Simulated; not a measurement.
# Molecular dynamics of AlH₂ClF (part 1 of 4)

System: AlH₂ClF, multiplicity 2.
Method: UKS PBE0-D4/6-31G*.

It belongs to a series of runs on one base structure; here: dynamics from the highest image of the converged band. Figures and captions count atoms from 1; the log counts them from 0 in places.

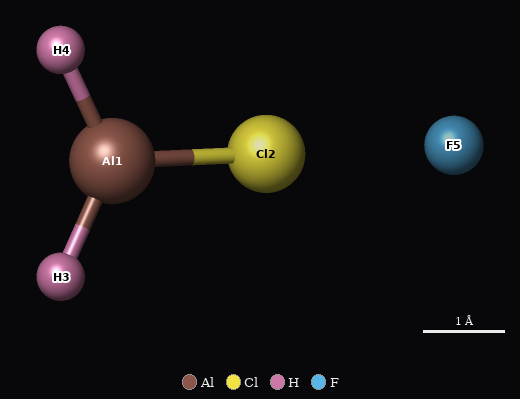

Figure 1. The starting structure (ball-and-stick view, seen at a tilt; atoms are numbered from 1 in the order of the input). Sticks mark near contacts.

**The input**
```yaml
crystal:
  periodic: [false, false, false]
  atoms:
    - { symbol: Al, position_ang: [-0.130861, 0.032505, -0.027834] }
    - { symbol: Cl, position_ang: [0.125774, -0.031562, 2.067001] }
    - { symbol: H, position_ang: [1.168571, 0.283626, -0.892748] }
    - { symbol: H, position_ang: [-1.602265, -0.17571, -0.567542] }
    - { symbol: F, position_ang: [0.438781, -0.108859, 4.621123] }
magnetization:
  spin_polarized: true
  initial_magnetization: 1
basis:
  gaussian: { orbitals: "6-31G*" }
hamiltonian:
  xc: pbe0
  dispersion: d4
md:
  timestep: 0.5
  n_steps: 200
  ensemble: nve
  temperature: 100.0
  initial_velocities: maxwell_boltzmann
  seed: 3976
```

Hardware: 2 threads of Intel Xeon (Granite Rapids), 32 GiB of memory available, shared host.

Run as:
```bash
dft run input.yaml --threads 2 --pin off --max-ram 3072MiB --backend cpu --events-out ev --progress --plain --runs-dir out
```

**Log**
```
Engine: dft, x86_64-unknown-linux-gnu
Functional definition: PBE0
  parameter a = 0.25
  parameter kappa = 0.804
  parameter beta = 0.06672455060314922
  exchange = (1 - a)*pbe_x(kappa = kappa, mu = beta*pi^2/3) + a*exact_x
  correlation = pbe_c(beta = beta)
563 factors; integrals over basis functions are off by at most 5.8e-4 eV
mean field evaluation 1: about -21846.2575 eV, gradient 3.5e1 eV
mean field evaluation 2: about -21495.3698 eV, gradient 1.2e2 eV
mean field evaluation 4: about -21855.4794 eV, gradient 9.9e0 eV
mean field evaluation 8: about -21856.2282 eV, gradient 1.2e0 eV
mean field evaluation 16: about -21856.2490 eV, gradient 1.3e-4 eV
mean field evaluation 32: about -21856.2377 eV, gradient 1.4e0 eV
mean field -21856.24900196 eV, -803.2023361245 hartree, gradient 3.0e-7 eV, S^2 0.751489; 4 other end points of the search recorded, 0 dependent functions left out
the calculation of the forces begins
reference -21856.24903015 eV, -803.2023371603 hartree; 21, 20 occupied and 36, 37 virtual orbitals, 563 factors
md step     0: t =     0.00 fs  T =   100.0 K  F+E_penalty+E_count = -21856.30386154 eV  E_kin = 0.038778 eV  conserved = -21856.26508354 eV  (141 SCF iters)
these checks for a lower state are left out or cut short: starts, cluster_reference, orbital_swaps, neighbouring_geometries, increment
563 factors; integrals over basis functions are off by at most 5.8e-4 eV
mean field -21856.24890412 eV, -803.2023325288 hartree, gradient 4.6e-7 eV, S^2 0.751490; 0 other end points of the search recorded, 0 dependent functions left out
the calculation of the forces begins
reference -21856.24893230 eV, -803.2023335645 hartree; 21, 20 occupied and 36, 37 virtual orbitals, 563 factors
md step     1: t =     0.50 fs  T =    99.7 K  F+E_penalty+E_count = -21856.30375928 eV  E_kin = 0.038676 eV  conserved = -21856.26508339 eV  (87 SCF iters)
[... from here on the SCF iterations and repeated set-up lines of each step are left out, up to the last step ...]
md step     2: t =     1.00 fs  T =    98.9 K  F+E_penalty+E_count = -21856.30344303 eV  E_kin = 0.038361 eV  conserved = -21856.26508222 eV  (87 SCF iters)
md step     3: t =     1.50 fs  T =    97.6 K  F+E_penalty+E_count = -21856.30293264 eV  E_kin = 0.037852 eV  conserved = -21856.26508018 eV  (87 SCF iters)
md step     4: t =     2.00 fs  T =    95.9 K  F+E_penalty+E_count = -21856.30226162 eV  E_kin = 0.037184 eV  conserved = -21856.26507754 eV  (89 SCF iters)
md step     5: t =     2.50 fs  T =    93.9 K  F+E_penalty+E_count = -21856.30147300 eV  E_kin = 0.036398 eV  conserved = -21856.26507461 eV  (89 SCF iters)
md step     6: t =     3.00 fs  T =    91.7 K  F+E_penalty+E_count = -21856.30061415 eV  E_kin = 0.035542 eV  conserved = -21856.26507176 eV  (89 SCF iters)
md step     7: t =     3.50 fs  T =    89.4 K  F+E_penalty+E_count = -21856.29973126 eV  E_kin = 0.034662 eV  conserved = -21856.26506928 eV  (88 SCF iters)
md step     8: t =     4.00 fs  T =    87.2 K  F+E_penalty+E_count = -21856.29886422 eV  E_kin = 0.033797 eV  conserved = -21856.26506746 eV  (88 SCF iters)
md step     9: t =     4.50 fs  T =    85.0 K  F+E_penalty+E_count = -21856.29804242 eV  E_kin = 0.032976 eV  conserved = -21856.26506646 eV  (87 SCF iters)
md step    10: t =     5.00 fs  T =    83.1 K  F+E_penalty+E_count = -21856.29728189 eV  E_kin = 0.032216 eV  conserved = -21856.26506636 eV  (84 SCF iters)
md step    11: t =     5.50 fs  T =    81.3 K  F+E_penalty+E_count = -21856.29658417 eV  E_kin = 0.031517 eV  conserved = -21856.26506710 eV  (85 SCF iters)
md step    12: t =     6.00 fs  T =    79.6 K  F+E_penalty+E_count = -21856.29593702 eV  E_kin = 0.030868 eV  conserved = -21856.26506857 eV  (85 SCF iters)
md step    13: t =     6.50 fs  T =    78.0 K  F+E_penalty+E_count = -21856.29531676 eV  E_kin = 0.030246 eV  conserved = -21856.26507050 eV  (84 SCF iters)
md step    14: t =     7.00 fs  T =    76.4 K  F+E_penalty+E_count = -21856.29469224 eV  E_kin = 0.029620 eV  conserved = -21856.26507260 eV  (85 SCF iters)
md step    15: t =     7.50 fs  T =    74.7 K  F+E_penalty+E_count = -21856.29402972 eV  E_kin = 0.028955 eV  conserved = -21856.26507451 eV  (85 SCF iters)
md step    16: t =     8.00 fs  T =    72.8 K  F+E_penalty+E_count = -21856.29329841 eV  E_kin = 0.028222 eV  conserved = -21856.26507591 eV  (84 SCF iters)
md step    17: t =     8.50 fs  T =    70.7 K  F+E_penalty+E_count = -21856.29247568 eV  E_kin = 0.027399 eV  conserved = -21856.26507652 eV  (85 SCF iters)
md step    18: t =     9.00 fs  T =    68.3 K  F+E_penalty+E_count = -21856.29155156 eV  E_kin = 0.026475 eV  conserved = -21856.26507616 eV  (84 SCF iters)
md step    19: t =     9.50 fs  T =    65.6 K  F+E_penalty+E_count = -21856.29053157 eV  E_kin = 0.025457 eV  conserved = -21856.26507476 eV  (85 SCF iters)
md step    20: t =    10.00 fs  T =    62.8 K  F+E_penalty+E_count = -21856.28943761 eV  E_kin = 0.024365 eV  conserved = -21856.26507243 eV  (85 SCF iters)
md step    21: t =    10.50 fs  T =    59.9 K  F+E_penalty+E_count = -21856.28830655 eV  E_kin = 0.023237 eV  conserved = -21856.26506938 eV  (84 SCF iters)
md step    22: t =    11.00 fs  T =    57.0 K  F+E_penalty+E_count = -21856.28718662 eV  E_kin = 0.022121 eV  conserved = -21856.26506599 eV  (48 SCF iters)
md step    23: t =    11.50 fs  T =    54.3 K  F+E_penalty+E_count = -21856.28613174 eV  E_kin = 0.021069 eV  conserved = -21856.26506257 eV  (48 SCF iters)
md step    24: t =    12.00 fs  T =    51.9 K  F+E_penalty+E_count = -21856.28519536 eV  E_kin = 0.020136 eV  conserved = -21856.26505967 eV  (47 SCF iters)
md step    25: t =    12.50 fs  T =    49.9 K  F+E_penalty+E_count = -21856.28442330 eV  E_kin = 0.019366 eV  conserved = -21856.26505761 eV  (47 SCF iters)
md step    26: t =    13.00 fs  T =    48.5 K  F+E_penalty+E_count = -21856.28384823 eV  E_kin = 0.018792 eV  conserved = -21856.26505663 eV  (82 SCF iters)
md step    27: t =    13.50 fs  T =    47.5 K  F+E_penalty+E_count = -21856.28348559 eV  E_kin = 0.018429 eV  conserved = -21856.26505684 eV  (83 SCF iters)
md step    28: t =    14.00 fs  T =    47.1 K  F+E_penalty+E_count = -21856.28333210 eV  E_kin = 0.018274 eV  conserved = -21856.26505816 eV  (45 SCF iters)
md step    29: t =    14.50 fs  T =    47.2 K  F+E_penalty+E_count = -21856.28336694 eV  E_kin = 0.018307 eV  conserved = -21856.26506035 eV  (46 SCF iters)
md step    30: t =    15.00 fs  T =    47.7 K  F+E_penalty+E_count = -21856.28355543 eV  E_kin = 0.018492 eV  conserved = -21856.26506307 eV  (86 SCF iters)
md step    31: t =    15.50 fs  T =    48.5 K  F+E_penalty+E_count = -21856.28385453 eV  E_kin = 0.018789 eV  conserved = -21856.26506590 eV  (48 SCF iters)
md step    32: t =    16.00 fs  T =    49.4 K  F+E_penalty+E_count = -21856.28421933 eV  E_kin = 0.019151 eV  conserved = -21856.26506843 eV  (47 SCF iters)
md step    33: t =    16.50 fs  T =    50.4 K  F+E_penalty+E_count = -21856.28460941 eV  E_kin = 0.019539 eV  conserved = -21856.26507034 eV  (47 SCF iters)
md step    34: t =    17.00 fs  T =    51.4 K  F+E_penalty+E_count = -21856.28499430 eV  E_kin = 0.019923 eV  conserved = -21856.26507144 eV  (48 SCF iters)
md step    35: t =    17.50 fs  T =    52.3 K  F+E_penalty+E_count = -21856.28535693 eV  E_kin = 0.020285 eV  conserved = -21856.26507154 eV  (48 SCF iters)
md step    36: t =    18.00 fs  T =    53.2 K  F+E_penalty+E_count = -21856.28569538 eV  E_kin = 0.020625 eV  conserved = -21856.26507074 eV  (47 SCF iters)
md step    37: t =    18.50 fs  T =    54.0 K  F+E_penalty+E_count = -21856.28602206 eV  E_kin = 0.020953 eV  conserved = -21856.26506921 eV  (48 SCF iters)
md step    38: t =    19.00 fs  T =    54.9 K  F+E_penalty+E_count = -21856.28636101 eV  E_kin = 0.021294 eV  conserved = -21856.26506722 eV  (104 SCF iters)
md step    39: t =    19.50 fs  T =    55.9 K  F+E_penalty+E_count = -21856.28674373 eV  E_kin = 0.021679 eV  conserved = -21856.26506508 eV  (51 SCF iters)
md step    40: t =    20.00 fs  T =    57.1 K  F+E_penalty+E_count = -21856.28720415 eV  E_kin = 0.022141 eV  conserved = -21856.26506312 eV  (86 SCF iters)
md step    41: t =    20.50 fs  T =    58.6 K  F+E_penalty+E_count = -21856.28777331 eV  E_kin = 0.022712 eV  conserved = -21856.26506165 eV  (85 SCF iters)
md step    42: t =    21.00 fs  T =    60.4 K  F+E_penalty+E_count = -21856.28847460 eV  E_kin = 0.023414 eV  conserved = -21856.26506091 eV  (85 SCF iters)
md step    43: t =    21.50 fs  T =    62.6 K  F+E_penalty+E_count = -21856.28931986 eV  E_kin = 0.024259 eV  conserved = -21856.26506104 eV  (85 SCF iters)
md step    44: t =    22.00 fs  T =    65.1 K  F+E_penalty+E_count = -21856.29030707 eV  E_kin = 0.025245 eV  conserved = -21856.26506208 eV  (84 SCF iters)
md step    45: t =    22.50 fs  T =    68.0 K  F+E_penalty+E_count = -21856.29141959 eV  E_kin = 0.026356 eV  conserved = -21856.26506397 eV  (84 SCF iters)
md step    46: t =    23.00 fs  T =    71.1 K  F+E_penalty+E_count = -21856.29262723 eV  E_kin = 0.027561 eV  conserved = -21856.26506654 eV  (84 SCF iters)
md step    47: t =    23.50 fs  T =    74.3 K  F+E_penalty+E_count = -21856.29388901 eV  E_kin = 0.028819 eV  conserved = -21856.26506953 eV  (85 SCF iters)
md step    48: t =    24.00 fs  T =    77.6 K  F+E_penalty+E_count = -21856.29515722 eV  E_kin = 0.030085 eV  conserved = -21856.26507261 eV  (85 SCF iters)
md step    49: t =    24.50 fs  T =    80.7 K  F+E_penalty+E_count = -21856.29638252 eV  E_kin = 0.031307 eV  conserved = -21856.26507547 eV  (85 SCF iters)
md step    50: t =    25.00 fs  T =    83.7 K  F+E_penalty+E_count = -21856.29751928 eV  E_kin = 0.032442 eV  conserved = -21856.26507776 eV  (87 SCF iters)
md step    51: t =    25.50 fs  T =    86.3 K  F+E_penalty+E_count = -21856.29853065 eV  E_kin = 0.033451 eV  conserved = -21856.26507922 eV  (88 SCF iters)
md step    52: t =    26.00 fs  T =    88.5 K  F+E_penalty+E_count = -21856.29939269 eV  E_kin = 0.034313 eV  conserved = -21856.26507970 eV  (86 SCF iters)
md step    53: t =    26.50 fs  T =    90.3 K  F+E_penalty+E_count = -21856.30009688 eV  E_kin = 0.035018 eV  conserved = -21856.26507921 eV  (87 SCF iters)
md step    54: t =    27.00 fs  T =    91.7 K  F+E_penalty+E_count = -21856.30065044 eV  E_kin = 0.035573 eV  conserved = -21856.26507782 eV  (87 SCF iters)
md step    55: t =    27.50 fs  T =    92.8 K  F+E_penalty+E_count = -21856.30107469 eV  E_kin = 0.035999 eV  conserved = -21856.26507578 eV  (88 SCF iters)
md step    56: t =    28.00 fs  T =    93.7 K  F+E_penalty+E_count = -21856.30140133 eV  E_kin = 0.036328 eV  conserved = -21856.26507342 eV  (89 SCF iters)
md step    57: t =    28.50 fs  T =    94.4 K  F+E_penalty+E_count = -21856.30166706 eV  E_kin = 0.036596 eV  conserved = -21856.26507116 eV  (87 SCF iters)
md step    58: t =    29.00 fs  T =    95.0 K  F+E_penalty+E_count = -21856.30190740 eV  E_kin = 0.036838 eV  conserved = -21856.26506933 eV  (87 SCF iters)
md step    59: t =    29.50 fs  T =    95.6 K  F+E_penalty+E_count = -21856.30215094 eV  E_kin = 0.037083 eV  conserved = -21856.26506826 eV  (88 SCF iters)
md step    60: t =    30.00 fs  T =    96.3 K  F+E_penalty+E_count = -21856.30241436 eV  E_kin = 0.037346 eV  conserved = -21856.26506813 eV  (86 SCF iters)
md step    61: t =    30.50 fs  T =    97.0 K  F+E_penalty+E_count = -21856.30269968 eV  E_kin = 0.037631 eV  conserved = -21856.26506897 eV  (87 SCF iters)
md step    62: t =    31.00 fs  T =    97.8 K  F+E_penalty+E_count = -21856.30299372 eV  E_kin = 0.037923 eV  conserved = -21856.26507065 eV  (86 SCF iters)
md step    63: t =    31.50 fs  T =    98.5 K  F+E_penalty+E_count = -21856.30327017 eV  E_kin = 0.038197 eV  conserved = -21856.26507290 eV  (106 SCF iters)
md step    64: t =    32.00 fs  T =    99.1 K  F+E_penalty+E_count = -21856.30349373 eV  E_kin = 0.038418 eV  conserved = -21856.26507538 eV  (88 SCF iters)
md step    65: t =    32.50 fs  T =    99.4 K  F+E_penalty+E_count = -21856.30362570 eV  E_kin = 0.038548 eV  conserved = -21856.26507769 eV  (86 SCF iters)
md step    66: t =    33.00 fs  T =    99.4 K  F+E_penalty+E_count = -21856.30363011 eV  E_kin = 0.038551 eV  conserved = -21856.26507947 eV  (87 SCF iters)
md step    67: t =    33.50 fs  T =    99.0 K  F+E_penalty+E_count = -21856.30347931 eV  E_kin = 0.038399 eV  conserved = -21856.26508044 eV  (88 SCF iters)
md step    68: t =    34.00 fs  T =    98.2 K  F+E_penalty+E_count = -21856.30315840 eV  E_kin = 0.038078 eV  conserved = -21856.26508046 eV  (86 SCF iters)
md step    69: t =    34.50 fs  T =    96.9 K  F+E_penalty+E_count = -21856.30266770 eV  E_kin = 0.037588 eV  conserved = -21856.26507948 eV  (86 SCF iters)
md step    70: t =    35.00 fs  T =    95.3 K  F+E_penalty+E_count = -21856.30202319 eV  E_kin = 0.036946 eV  conserved = -21856.26507762 eV  (86 SCF iters)
md step    71: t =    35.50 fs  T =    93.3 K  F+E_penalty+E_count = -21856.30125477 eV  E_kin = 0.036180 eV  conserved = -21856.26507511 eV  (86 SCF iters)
md step    72: t =    36.00 fs  T =    91.1 K  F+E_penalty+E_count = -21856.30040285 eV  E_kin = 0.035331 eV  conserved = -21856.26507222 eV  (88 SCF iters)
md step    73: t =    36.50 fs  T =    88.8 K  F+E_penalty+E_count = -21856.29951364 eV  E_kin = 0.034444 eV  conserved = -21856.26506928 eV  (85 SCF iters)
md step    74: t =    37.00 fs  T =    86.6 K  F+E_penalty+E_count = -21856.29863398 eV  E_kin = 0.033567 eV  conserved = -21856.26506664 eV  (84 SCF iters)
md step    75: t =    37.50 fs  T =    84.4 K  F+E_penalty+E_count = -21856.29780605 eV  E_kin = 0.032741 eV  conserved = -21856.26506458 eV  (84 SCF iters)
md step    76: t =    38.00 fs  T =    82.5 K  F+E_penalty+E_count = -21856.29706289 eV  E_kin = 0.032000 eV  conserved = -21856.26506329 eV  (84 SCF iters)
md step    77: t =    38.50 fs  T =    80.9 K  F+E_penalty+E_count = -21856.29642512 eV  E_kin = 0.031362 eV  conserved = -21856.26506289 eV  (84 SCF iters)
md step    78: t =    39.00 fs  T =    79.5 K  F+E_penalty+E_count = -21856.29589910 eV  E_kin = 0.030836 eV  conserved = -21856.26506339 eV  (84 SCF iters)
md step    79: t =    39.50 fs  T =    78.4 K  F+E_penalty+E_count = -21856.29547696 eV  E_kin = 0.030412 eV  conserved = -21856.26506468 eV  (84 SCF iters)
md step    80: t =    40.00 fs  T =    77.5 K  F+E_penalty+E_count = -21856.29513826 eV  E_kin = 0.030072 eV  conserved = -21856.26506654 eV  (85 SCF iters)
md step    81: t =    40.50 fs  T =    76.8 K  F+E_penalty+E_count = -21856.29485336 eV  E_kin = 0.029785 eV  conserved = -21856.26506874 eV  (84 SCF iters)
md step    82: t =    41.00 fs  T =    76.1 K  F+E_penalty+E_count = -21856.29458780 eV  E_kin = 0.029517 eV  conserved = -21856.26507090 eV  (84 SCF iters)
md step    83: t =    41.50 fs  T =    75.4 K  F+E_penalty+E_count = -21856.29430765 eV  E_kin = 0.029235 eV  conserved = -21856.26507268 eV  (83 SCF iters)
md step    84: t =    42.00 fs  T =    74.6 K  F+E_penalty+E_count = -21856.29398477 eV  E_kin = 0.028911 eV  conserved = -21856.26507381 eV  (84 SCF iters)
md step    85: t =    42.50 fs  T =    73.6 K  F+E_penalty+E_count = -21856.29360147 eV  E_kin = 0.028527 eV  conserved = -21856.26507405 eV  (85 SCF iters)
md step    86: t =    43.00 fs  T =    72.4 K  F+E_penalty+E_count = -21856.29315396 eV  E_kin = 0.028081 eV  conserved = -21856.26507335 eV  (85 SCF iters)
md step    87: t =    43.50 fs  T =    71.1 K  F+E_penalty+E_count = -21856.29265371 eV  E_kin = 0.027582 eV  conserved = -21856.26507166 eV  (82 SCF iters)
md step    88: t =    44.00 fs  T =    69.8 K  F+E_penalty+E_count = -21856.29212712 eV  E_kin = 0.027058 eV  conserved = -21856.26506927 eV  (47 SCF iters)
md step    89: t =    44.50 fs  T =    68.5 K  F+E_penalty+E_count = -21856.29161231 eV  E_kin = 0.026546 eV  conserved = -21856.26506643 eV  (97 SCF iters)
md step    90: t =    45.00 fs  T =    67.3 K  F+E_penalty+E_count = -21856.29115450 eV  E_kin = 0.026091 eV  conserved = -21856.26506352 eV  (46 SCF iters)
md step    91: t =    45.50 fs  T =    66.4 K  F+E_penalty+E_count = -21856.29079983 eV  E_kin = 0.025739 eV  conserved = -21856.26506097 eV  (46 SCF iters)
md step    92: t =    46.00 fs  T =    65.8 K  F+E_penalty+E_count = -21856.29058887 eV  E_kin = 0.025530 eV  conserved = -21856.26505913 eV  (47 SCF iters)
md step    93: t =    46.50 fs  T =    65.7 K  F+E_penalty+E_count = -21856.29055072 eV  E_kin = 0.025492 eV  conserved = -21856.26505829 eV  (47 SCF iters)
md step    94: t =    47.00 fs  T =    66.1 K  F+E_penalty+E_count = -21856.29069866 eV  E_kin = 0.025640 eV  conserved = -21856.26505858 eV  (47 SCF iters)
md step    95: t =    47.50 fs  T =    67.0 K  F+E_penalty+E_count = -21856.29102810 eV  E_kin = 0.025968 eV  conserved = -21856.26505999 eV  (47 SCF iters)
md step    96: t =    48.00 fs  T =    68.2 K  F+E_penalty+E_count = -21856.29151709 eV  E_kin = 0.026455 eV  conserved = -21856.26506227 eV  (47 SCF iters)
md step    97: t =    48.50 fs  T =    69.8 K  F+E_penalty+E_count = -21856.29212951 eV  E_kin = 0.027064 eV  conserved = -21856.26506512 eV  (47 SCF iters)
md step    98: t =    49.00 fs  T =    71.6 K  F+E_penalty+E_count = -21856.29282012 eV  E_kin = 0.027752 eV  conserved = -21856.26506816 eV  (46 SCF iters)
md step    99: t =    49.50 fs  T =    73.4 K  F+E_penalty+E_count = -21856.29354080 eV  E_kin = 0.028470 eV  conserved = -21856.26507096 eV  (47 SCF iters)
md step   100: t =    50.00 fs  T =    75.2 K  F+E_penalty+E_count = -21856.29424702 eV  E_kin = 0.029174 eV  conserved = -21856.26507318 eV  (84 SCF iters)
md step   101: t =    50.50 fs  T =    76.9 K  F+E_penalty+E_count = -21856.29490347 eV  E_kin = 0.029829 eV  conserved = -21856.26507456 eV  (85 SCF iters)
md step   102: t =    51.00 fs  T =    78.4 K  F+E_penalty+E_count = -21856.29548820 eV  E_kin = 0.030413 eV  conserved = -21856.26507496 eV  (84 SCF iters)
md step   103: t =    51.50 fs  T =    79.7 K  F+E_penalty+E_count = -21856.29599466 eV  E_kin = 0.030920 eV  conserved = -21856.26507441 eV  (84 SCF iters)
md step   104: t =    52.00 fs  T =    80.9 K  F+E_penalty+E_count = -21856.29643157 eV  E_kin = 0.031359 eV  conserved = -21856.26507304 eV  (86 SCF iters)
md step   105: t =    52.50 fs  T =    81.9 K  F+E_penalty+E_count = -21856.29682072 eV  E_kin = 0.031750 eV  conserved = -21856.26507109 eV  (84 SCF iters)
md step   106: t =    53.00 fs  T =    82.8 K  F+E_penalty+E_count = -21856.29719318 eV  E_kin = 0.032124 eV  conserved = -21856.26506887 eV  (84 SCF iters)
```

Timing: the PBE0-D4/6-31G* dynamics run behind this (5 atoms in its input) took 4.8 min (wall time) on 2 threads of Intel Xeon 6975P-C (Granite Rapids). The machine was shared with other jobs. The program was a development build.
